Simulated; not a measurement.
# GaP (zincblende (110) film, 5 layers): band gap by G0W0 on LDA

Wanted: the fundamental gap of GaP (zincblende (110) film, 5 layers) with a many-body correction, and what it costs.

Main program and level: unnamed code; LDA, then G0W0 on it, plane waves, PAW.

## (1) The structure

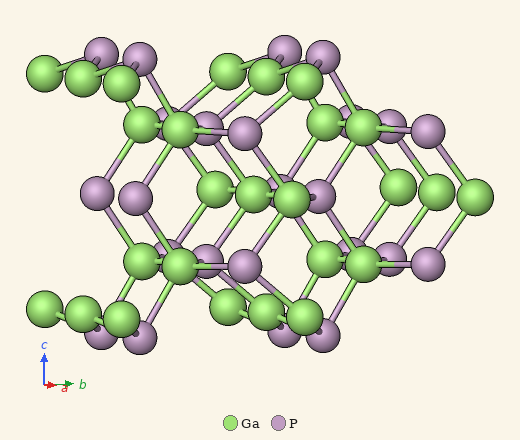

The starting structure, seen from the side, with the c axis up (gallium green, phosphorus pink). 2×2×1 cells are drawn. Some periodic images of atoms are drawn too.

The cell holds 10 atoms: 5 Ga and 5 P. Its edges and angles: a = 3.854 Å, b = 5.450 Å, c = 39.100 Å, α = 90.0°, β = 90.0°, γ = 90.0°. It derives from GaP. Vacuum lies along c.

The structure was relaxed with LDA (ions only). The runs that relaxed it are not among those shown. The default PAW set here is soft_2. Its files were made with PBE. The Coulomb interaction is cut off across the vacuum.

## (2) Bands along the symmetry lines

Levels along a band path, at the cheap level, show where the edges lie and whether the meshes to come will hold them.

This step: DFT, LDA, plane waves, PAW.

The input, input.yaml:

```yaml
crystal:
  lattice:
    - [3.8540855109, 0.0, 0.0]
    - [0.0, 5.4505, 0.0]
    - [0.0, 0.0, 39.1]
  atoms:
    - { symbol: Ga, position: [0.0, 0.0531789809, 0.414009429] }
    - { symbol: P, position: [0.5, 0.2578852108, 0.3983916418] }
    - { symbol: Ga, position: [0.5, 0.478742144, 0.4500694113] }
    - { symbol: P, position: [0.0, 0.7262558096, 0.4515372254] }
    - { symbol: Ga, position: [0.0, -0.0166443254, 0.5] }
    - { symbol: P, position: [0.5, 0.2345200346, 0.5] }
    - { symbol: Ga, position: [0.5, 0.478742144, 0.5499305887] }
    - { symbol: P, position: [0.0, 0.7262558096, 0.5484627746] }
    - { symbol: Ga, position: [0.0, 0.0531789809, 0.585990571] }
    - { symbol: P, position: [0.5, 0.2578852108, 0.6016083582] }
  periodic: [true, true, false]
kpoints:
  mp_grid: { grid: [6, 4, 1] }
  band_path:
    path: [[0, 0, 0], [0.5, 0, 0], [0.5, 0.5, 0], [0, 0.5, 0], [0, 0, 0]]
    npoints: 6
hamiltonian:
  xc: lda
scf:
  occupations: { method: fermi_dirac, width: 0.02 }
  n_extra_bands: 7
output:
  eigenvalues: true
  write_density: true
  write_potential: true
  elf: true
  volumetric_format: npy
```

Run with:

```
$ dft run input.yaml --threads 3 --pin off --max-ram 64512MiB --backend cuda --events-out ev --progress --plain --runs-dir out --devices 1 --max-vram 24GiB  # rebuilt from the run's record
```

Numbers of over 12 decimals in the logs are rounded to 6 here.

The program printed:

```text
scf.n_extra_bands = 7 over 45 filled bands (N_el = 90.0): the run solves 52 bands
GPUs: using 1 of 1 available (devices: 1).
Engine: dft, x86_64-unknown-linux-gnu
Pseudopotentials: kind: paw
Pseudopotential: Ga, paw, valence charge 13, recommended cutoff 420 eV (normal), Ga.paw
Pseudopotential: P, paw, valence charge 5, recommended cutoff 420 eV (normal), P.paw
Functional definition: SPW92
  exchange = slater_x
  correlation = pw_c
device memory: the entry about to start is reckoned to put 6.7 GiB on a device that reports 56.7 GiB free (of which the cap on the GPU budget leaves the run 24.0 GiB)
GPU FFT provider: cuFFT
GPU libraries: cuBLAS 13.8.2, cuFFT 12.4.0, cuSOLVER 12.3.4
Crystal: 10 atoms, lattice volume = 821.362 Å³
Basis set: ecut = 420 eV, 16081 PW (Γ)
Bands: 52, of which v1, the nominal top of the filled ones, is band 45 counted from 1 (44 counted from 0)
Symmetry: 4 space group operations
Space group: Pmm2 (ITA 25), of the structure as read, at distance tolerance 9.4e-5 Å
k-points: 12 of 24 (time reversal used)
Non-local potential: Ga, projectors of the file, l = 0: 2, l = 1: 2, l = 2: 3, l = 3: 1
Non-local potential: P, projectors of the file, l = 0: 2, l = 1: 2, l = 2: 2
PAW form: soft (Blöchl's): semilocal exchange-correlation on the pseudo side does not see the compensation charge
PAW frozen core: Ga, regenerated for the run's functional, and the local potential with it (the file was generated under x = pbe(κ = 0.804, μ = 0.219515), c = pbe(β = 0.066725))
PAW frozen core: P, regenerated for the run's functional, and the local potential with it (the file was generated under x = pbe(κ = 0.804, μ = 0.219515), c = pbe(β = 0.066725))
PAW one-centre angular grid: Ga, 590 points (default); XC on 64 Gauss nodes
PAW one-centre angular grid: P, 110 points (default); XC on 64 Gauss nodes
Initial density: superposition of atomic densities (neutral atoms: chi_scale 0, normalization atom), corrected by the library's trained network
Initial wavefunctions: pseudopotential atomic-orbital guess
GPU buffer pool allocated for 291600 grid points (all kernels)
GPU transforms: local potential and band sums: pruned to the plane-wave sphere, on 25×40×270
Functional: x = slater, c = lda
SCF iter   1: F=—  HF=-22166.198017 eV  |F-HF|=—  |Δ(HF+E_count)|=         —  Δρ=3.13e-3  dr2=8.12e-2  ethr=1.77e-3  ⟨swp⟩=13.2  Hψ=3724  notcnv=0  defer=1
preconditioner: auto → Resta (q_TF=auto, 1.887 Å⁻¹)  ε∞=1.9  [insulator: Δε(μ)=0.810 eV  Ē_g=13.114 eV  σ=0.020 eV  W_gap=1.00  n_scr=82 (ndim 8)  ℏωp=12.3 eV  f_vac=0.718  D(μ)=0.00/eV (n_scr^D=0)  ε∞_Penn≈1.9  vacuum switching on, ρ_ref=1.2e-2 e/Å³]
SCF iter   2: F=—  HF=-22166.176932 eV  |F-HF|=—  |Δ(HF+E_count)|=   2.11e-2  Δρ=1.44e-3  dr2=2.32e-2  ethr=9.03e-5  ⟨swp⟩=4.2  Hψ=1336  notcnv=0  defer=21
SCF iter   3: F=—  HF=-22166.176088 eV  |F-HF|=—  |Δ(HF+E_count)|=   8.44e-4  Δρ=7.06e-4  dr2=1.69e-2  ethr=2.58e-5  ⟨swp⟩=4.2  Hψ=1254  notcnv=0  defer=21
SCF iter   4: F=—  HF=-22166.173846 eV  |F-HF|=—  |Δ(HF+E_count)|=   2.24e-3  Δρ=2.54e-4  dr2=3.64e-4  ethr=1.88e-5  ⟨swp⟩=3.2  Hψ=858  notcnv=0  defer=21
SCF iter   5: F=—  HF=-22166.173710 eV  |F-HF|=—  |Δ(HF+E_count)|=   1.36e-4  Δρ=5.32e-5  dr2=2.34e-5  ethr=4.04e-7  ⟨swp⟩=3.6  Hψ=1608  notcnv=0  defer=21
SCF iter   6: F=—  HF=-22166.173918 eV  |F-HF|=—  |Δ(HF+E_count)|=   2.07e-4  Δρ=1.85e-5  dr2=3.15e-6  ethr=2.60e-8  ⟨swp⟩=2.7  Hψ=1382  notcnv=0  defer=21
SCF iter   7: F=—  HF=-22166.173918 eV  |F-HF|=—  |Δ(HF+E_count)|=   5.17e-8  Δρ=4.63e-6  dr2=3.40e-7  ethr=3.50e-9  ⟨swp⟩=2.7  Hψ=1430  notcnv=0  defer=21
SCF iter   8: F=-22166.173918 eV  HF=-22166.173918 eV  |F-HF|=1.38e-10  |Δ(HF+E_count)|=  5.09e-11  Δρ=1.68e-6  dr2=2.74e-8  ethr=1.11e-10  ⟨swp⟩=13.3  Hψ=2254  notcnv=0
SCF 1 converged in 8 iterations: F = -22166.173918 eV  dr2 = 2.74e-8
  greatest PAW one-centre occupation: 0.995 electrons in one spin orbital (limit 2), on the Ga atom at site 8 (counted from 0), in its partial waves of l = 2
device memory: the entry about to start is reckoned to put 8.2 GiB on a device that reports 56.5 GiB free (of which the cap on the GPU budget leaves the run 23.9 GiB)
NSCF: frozen V_eff on 25 k-points, pencils in batches of 32, up to order 232
WARN: The output density's exchange-correlation potential varies sharply where the density is thin. Do not read a vacuum level from v_tot or v_xc, or from such a field of the output density. On a cell that repeats whose density bears no net charge and no dipole along the vacuum's axis use v_es (v_loc + v_h of the components); under efield.dipole_correction with no amplitude use v_es + v_field, which holds any externa [...]
SCF converged after 8 iterations
Free energy (F): -22166.173918 eV
Harris-Foulkes:  -22166.173918 eV  (|F-HF|=1.38e-10)
Internal energy: -22166.173918 eV  (E = F + TS)
E sigma→0 (E₀):  -22166.173918 eV
Fermi energy:    -5.117028 eV
--- Per-component energies (eV) ---
  E_band       = -1423.627238
  E_kinetic    = 929.888729
  E_local      = -248005.023384  (includes V_loc(G=0)·N_el)
  E_nonlocal   = 2308.512245
  E_hartree    = 123022.077539
  E_xc         = -648.205355
  E_vxc        = -594.974669  (∫ρ·V_xc dr)
  E_paw        = -12261.738358  (= ΣΔE_a)
  E_vpaw       = -2106.212965  (= ΣTr[D̂ρ^β])
  E_aug_tail   = -0.000581  (compensation charges beyond the density's cutoff)
  E_ewald      = 112479.086090
  E_core_change = 9.229157  (= ΣΔE_core)
  E_smearing   = -0.000000  (= −TS)
  E_closure    = -0.000000  (closes the sum)
  Σ components = -22166.173918   (vs F -22166.173918, Δ=0.00e0)
--- Band table (eV; the first three rows and the last of 12) ---
[... rows of the band table ...]
```

Wall time 5.8 s (1 × NVIDIA H100 80GB HBM3 (shared by 3 runs) with 3 threads of AMD EPYC 7R13 (Zen 3), shared host); peak memory 1.3 GiB.

This step gave:

```yaml
filled_bands: 45
gap: 0.8838 eV
valence_top_at: Γ
conduction_bottom_at: X
least_direct_gap: 1.487 eV
cell_height: 39.1 Å
thickness_between_outer_atoms: 7.946 Å
ionisation_potential_top_face: 5.559 eV
electron_affinity_top_face: 4.675 eV
```

The gap is indirect, with the least direct gap 0.60 eV higher.

Electronic bands along the path, in eV, zero at the top of the highest nominally filled band:

| point | band 42 | band 43 | band 44 | band 45 | band 46 | band 47 | band 48 | band 49 |
| --- | --- | --- | --- | --- | --- | --- | --- | --- |
| Γ | -0.44 | -0.33 | -0.33 | 0.00 | 1.58 | 1.78 | 2.05 | 2.63 |
| X | -1.82 | -1.64 | -1.08 | -0.60 | 0.88 | 1.42 | 1.87 | 2.52 |
| S | -1.70 | -1.41 | -0.70 | -0.45 | 1.34 | 2.48 | 2.79 | 3.12 |
| Y | -1.13 | -0.96 | -0.74 | -0.72 | 1.63 | 1.72 | 1.94 | 2.56 |
| Γ | -0.44 | -0.33 | -0.33 | 0.00 | 1.58 | 1.78 | 2.05 | 2.63 |

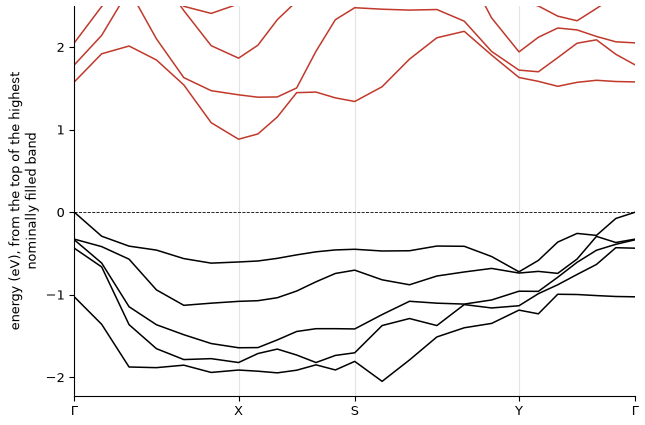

Electronic bands along the path; lines of filled and empty bands in two colours.

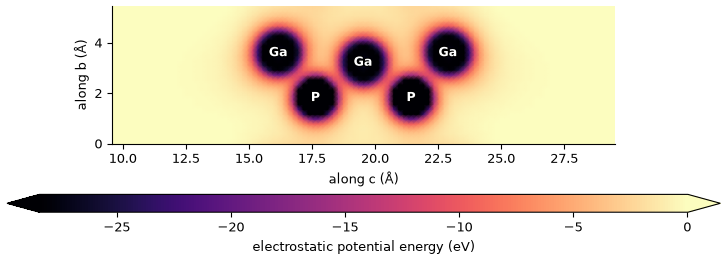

Electrostatic potential energy in the cb plane at fractional x = 0.000, with atoms of Ga and P within 0.2 Å of it. With pseudopotentials it is smooth inside the atoms' cores, unlike the true potential. The map starts off the cell's origin, so that atoms lie inside it. The far vacuum is left out of the map.

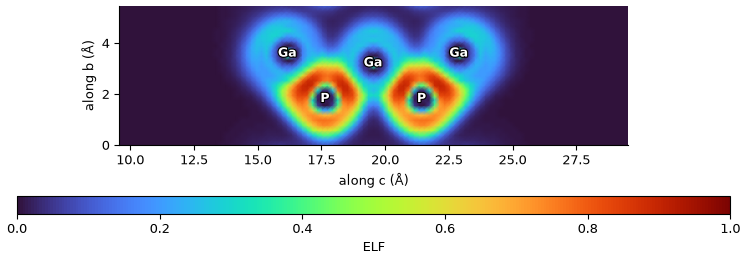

ELF in the cb plane at fractional x = 0.000, with atoms of Ga and P within 0.2 Å of it. It is the smooth field of the valence electrons, not physical close to the nuclei. The map starts off the cell's origin, so that atoms lie inside it. The far vacuum is left out of the map.

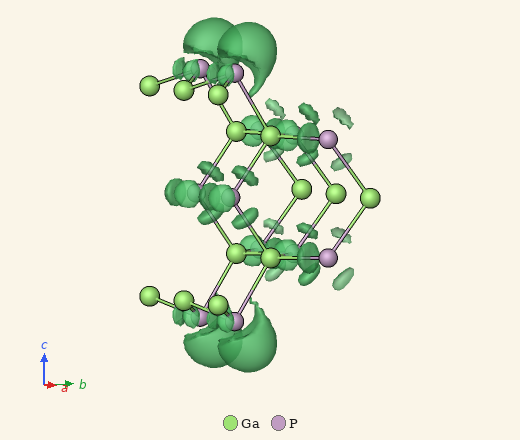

Surface of ELF = 0.85. 2×1×1 cells are drawn.

## (3) G0W0 on the 6×4×1 mesh

Now the one-shot GW correction: screening in the RPA, then the self-energy of the levels asked for.

This step: G0W0 on LDA, plane waves, PAW.

input.yaml, the sections that differ from step 2:

```yaml
kpoints:
  mp_grid: { grid: [6, 4, 1] }
scf:
  occupations: { method: fixed }
  convergence: { dr2_threshold: 1.0e-10 }
gw:
  n_empty_bands: 866
  ecut_chi: 60.0
  qp_bands: [v2, c2]
  qp_kpoints: band_edges
  screening: { model: contour_deformation }
# crystal, hamiltonian: as in step 2
# output: removed
```

The program printed:

```text
GPUs: using 1 of 1 available (devices: 1).
[...]
GPU FFT provider: cuFFT
GPU libraries: cuBLAS 13.8.2, cuFFT 12.4.0, cuSOLVER 12.3.4
Crystal: 10 atoms, lattice volume = 821.362 Å³
Basis set: ecut = 420 eV, 16081 PW (Γ)
Bands: 55, of which v1, the nominal top of the filled ones, is band 45 counted from 1 (44 counted from 0)
Symmetry: 4 space group operations
[...]
k-points: 12 of 24 (time reversal used)
[...]
GPU buffer pool allocated for 291600 grid points (all kernels)
[...]
SCF iter   1: F=—  HF=-22166.199835 eV  |F-HF|=—  |Δ(HF+E_count)|=         —  Δρ=3.10e-3  dr2=8.17e-2  ethr=1.77e-3  ⟨swp⟩=6.5  Hψ=3039  notcnv=0  defer=94
[...]
SCF iter  11: F=-22166.173918 eV  HF=-22166.173918 eV  |F-HF|=2.40e-10  |Δ(HF+E_count)|=  4.69e-10  Δρ=5.30e-8  dr2=2.50e-11  ethr=1.00e-12  ⟨swp⟩=19.5  Hψ=3889  notcnv=0
SCF 1 converged in 11 iterations: F = -22166.173918 eV  dr2 = 2.50e-11
[...]
NSCF: frozen V_eff on 12 k-points
the band table was solved once the SCF had ended and its energy, with any forces and stress, was formed, with the checks that follow a solve (3267 applications of the Hamiltonian). They found nothing against the state; the energy, forces and stress were not computed again (output.eigenvalues in the input reference)
[...]
G₀W₀ screening: q 1/12
[... further progress lines ...]
SCF converged after 11 iterations
Free energy (F): -22166.173918 eV
[...]
Internal energy: -22166.173918 eV  (E = F + TS)
E sigma→0 (E₀):  -22166.173918 eV
Fermi energy:    -5.558998 eV
[...]
--- Band table (eV; the first three rows and the last of 12) ---
[... rows of the band table ...]
  ° read free of the cell's end (the report's vacuum.weakly_bound_levels)
--- G₀W₀: contour deformation, 7 samples at zero and on the imaginary axis and 2 off it, 24 q-points, 866 empty bands' worth ---
  eigenvalues of the whole cell's RPA ε∞ on this k-mesh (on a slab, of 1 + 4πα/V) = 1.2312, 3.3195, 4.2454; static W/v taken at q = 0 is 0.449042
  gw.qp_kpoints: band_edges: 9 of 12 stored k-points solved, in 1 pass; an edge of the gap read off the rows below is read off those points alone
    valence top: of the k-points left out ik 7 came nearest to being solved in a further pass, in band 45 (counted from 1, as in the quasiparticle table): it holds the edge there only if its correction is more favourable than any solved in that band by at least 0.511 eV; those differ by 0.110 eV
    conduction bottom: of the k-points left out ik 10 came nearest to being solved in a further pass, in band 46 (counted from 1, as in the quasiparticle table): it holds the edge there only if its correction is more favourable than any solved in that band by at least 0.564 eV; those differ by 0.203 eV
    ik  band        ε_KS         Σx   Σc(E_QP)       V_xc       Z   E_QP_lin       E_QP  E_QP is
     0    44     -5.8848   -16.3705     1.2703   -14.8682  0.7376    -6.1180    -6.1169  root
     0    45     -5.5590   -17.0563     1.2485   -15.5747  0.7471    -5.7931    -5.7921  root
     0    46     -3.9807    -7.7182    -3.5084   -11.8194  0.7632    -3.3799    -3.3879  root
     0    47     -3.7753    -8.8521    -3.3929   -13.0254  0.7580    -2.9794    -2.9950  root
     1    44     -6.1260   -16.5954     1.3944   -14.9416  0.7432    -6.3868    -6.3854  root
     1    45     -5.8156   -16.0549     1.3826   -14.3997  0.7333    -6.0899    -6.0882  root
     1    46     -3.9865    -7.8453    -3.4358   -11.9500  0.7600    -3.3069    -3.3177  root
     1    47     -3.5116    -8.9634    -3.5711   -13.3225  0.7525    -2.7068    -2.7237  root
     2    44     -6.2955   -15.6886     1.4861   -13.9242  0.7233    -6.5760    -6.5738  root
     2    45     -6.2814   -15.6466     1.5223   -13.8297  0.7270    -6.5782    -6.5760  root
     2    46     -3.9270    -8.7047    -3.3017   -12.7464  0.7576    -3.1736    -3.1871  root
     2    47     -3.8383    -7.7768    -3.4420   -11.9146  0.7589    -3.1302    -3.1426  root
     3    44     -6.1279   -15.9894     1.4827   -14.1947  0.7305    -6.4424    -6.4400  root
     3    45     -5.9703   -15.3789     1.4668   -13.5801  0.7290    -6.3051    -6.3023  root
     3    46     -3.5459    -7.4439    -3.5417   -11.6288  0.7501    -2.8902    -2.9027  root
     3    47     -2.8639    -8.0776    -3.7956   -12.5455  0.7380    -2.1769    -2.1917  root
     4    44     -6.0516   -16.0274     1.3852   -14.3641  0.7356    -6.3314    -6.3296  root
     4    45     -5.8889   -15.7638     1.4558   -13.9983  0.7290    -6.2010    -6.1986  root
     4    46     -3.5150    -7.5000    -3.5143   -11.6665  0.7518    -2.8500    -2.8628  root
     4    47     -3.0982    -8.0414    -3.6371   -12.3466  0.7433    -2.4166    -2.4301  root
     5    44     -6.2834   -15.7199     1.6832   -13.6842  0.7206    -6.6395    -6.6359  root
     5    45     -5.9720   -15.8205     1.5008   -14.0136  0.7271    -6.2805    -6.2781  root
     5    46     -3.3682    -7.4394    -3.6085   -11.7235  0.7495    -2.6776    -2.6925  root
     5    47     -3.2452    -8.1136    -3.6545   -12.4933  0.7475    -2.5031    -2.5199  root
     8    44     -6.4376   -15.6127     1.6924   -13.5899  0.7164    -6.7713    -6.7680  root
     8    45     -6.0260   -15.5102     1.6460   -13.5212  0.7195    -6.3723    -6.3690  root
     8    46     -3.7049    -7.7790    -3.4990   -11.9413  0.7499    -3.0288    -3.0417  root
     8    47     -3.1111    -7.3556    -3.7648   -11.7559  0.7372    -2.4618    -2.4756  root
     9    44     -6.6391   -15.0270     1.9602   -12.6660  0.6998    -7.0472    -7.0399  root
     9    45     -6.1618   -15.2626     1.6545   -13.2646  0.7161    -6.5089    -6.5054  root
     9    46     -4.6752    -7.6148    -3.2183   -11.3696  0.7611    -4.1324    -4.1387  root
     9    47     -4.1370    -6.6636    -3.5065   -10.7556  0.7534    -3.5424    -3.5516  root
    11    44     -6.2612   -15.7924     1.5996   -13.8736  0.7272    -6.5831    -6.5804  root
    11    45     -6.0083   -15.5142     1.6652   -13.5119  0.7182    -6.3485    -6.3453  root
    11    46     -4.2182    -7.9036    -3.4308   -12.0365  0.7568    -3.5036    -3.5162  root
    11    47     -3.0824    -7.5360    -3.7504   -11.9248  0.7321    -2.4279    -2.4440  root
```

It took 67 s on 1 × NVIDIA H100 80GB HBM3 (shared by 3 runs) with 3 threads; peak memory 6.1 GiB.

Numbers from this step:

* bands summed: 911
* plane waves in the screening matrix: 887
* q-points in the mesh: 24
* G0W0 gap on the mesh: 1.653 eV
* k of the valence top: 0, 0, 0
* k of the conduction bottom: -0.5, 0, 0
* starting gap on the mesh: 0.8838 eV
* Z at the valence top: 0.7471
* Z at the conduction bottom: 0.7611
* least direct G0W0 gap on the computed points: 2.367 eV

The gap on the mesh goes from 0.88 eV to 1.65 eV, a correction of +0.77 eV. Between the two edge states, bare exchange in place of the xc potential would open the gap by 5.24 eV, and correlation takes back 4.47 eV.

Limits: finite bands, cutoff and mesh; coarse mesh for a sheet; no spin-orbit coupling. v1 is the top filled band, c1 the lowest empty one. The levels before and after the correction (eV, zero at the valence-band top of each column):

```
           conduction bottom  valence top
Kohn-Sham               0.88         0.00
     G0W0               1.65         0.00
```

```
                   level  occupation  energy (eV)
Kohn-Sham           Γ v2           2       -0.326
Kohn-Sham           Γ v1           2        0.000
Kohn-Sham           Γ c1           0        1.578
Kohn-Sham           Γ c2           0        1.784
Kohn-Sham  (-0.5 0 0) v2           2       -1.080
Kohn-Sham  (-0.5 0 0) v1           2       -0.603
Kohn-Sham  (-0.5 0 0) c1           0        0.884
Kohn-Sham  (-0.5 0 0) c2           0        1.422
     G0W0           Γ v2           2       -0.325
     G0W0           Γ v1           2        0.000
     G0W0           Γ c1           0        2.404
     G0W0           Γ c2           0        2.797
     G0W0  (-0.5 0 0) v2           2       -1.248
     G0W0  (-0.5 0 0) v1           2       -0.713
     G0W0  (-0.5 0 0) c1           0        1.653
     G0W0  (-0.5 0 0) c2           0        2.241
```

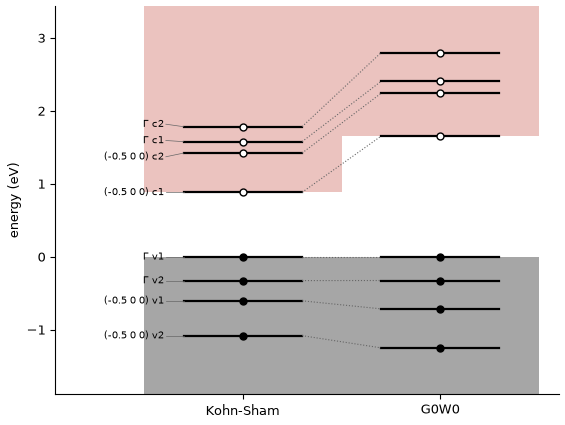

Levels before and after the correction. Shaded: valence and conduction bands. Filled marks are occupied levels, open marks empty ones.

[end of part 1 of 2]

[Paths, hosts, dates, memory and timing lines, banners, echoed tables and standing remarks are left out of the program output.]

[Logs are printed without paths, hosts, clocks, repeated set-up lines and the standing remarks that a program may print on its own settings, such as how far it seeks lower states.]

[Runs of the session that timed out or met a known fault of the program may be left out.]

[Cells called generated may have been cut or substituted from an entry of the Crystallography Open Database or the Materials Project.]

[Hosts, paths, dates, database ids (printed as entryN), source tags and the programs' standing remarks are cut or masked in the printed files.]
